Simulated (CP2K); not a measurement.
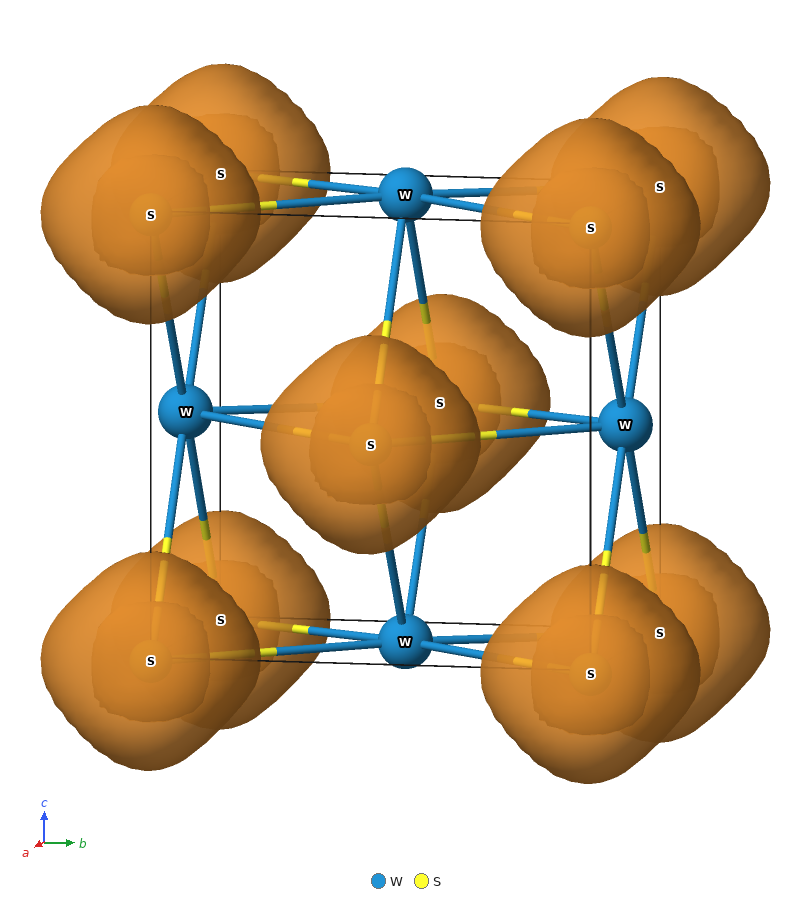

WS. Isosurface of the ELF at 0.7 (orange), seen slightly off an axis. Only the valence region is drawn (cores and ρ < 0.01 e/Å³ removed). Sticks mark near contacts.

Space group Cm (the symbol depends on the tolerance); a generated structure, not necessarily the stable one; changed on purpose from its base cell (atoms moved at random by about 0.05 A).

These are results of CP2K, Kohn-Sham DFT of a periodic cell, PBE, GTH-PBE with UZH-TZVP basis, not measurements.

Core electrons are replaced by pseudopotentials, and the valence fields are smoothed inside the atomic spheres.

Where are the electrons localised?

The surface consists of two regions wrapped around S (the valence shell of each), counted in one cell of 4 atoms. Regions shared between cells count once. Profiles from the grid: W–S (2.56 Å): the ELF peaks at about 0.85 in the valence shell of S, 0.8 Å from its nucleus, and is about 0.35 at the midpoint. W–S (2.60 Å): the ELF peaks at about 0.85 in the valence shell of S, 0.8 Å from its nucleus, and is about 0.35 at the midpoint.

The PBE single point behind this (2 atoms in its input) took 74 s of wall time on one thread of Arm Neoverse V2. Command: `OMP_NUM_THREADS=1 cp2k.psmp -i ws_scf.inp -o ws_scf.out`. The host was shared with other jobs, which can slow a run.
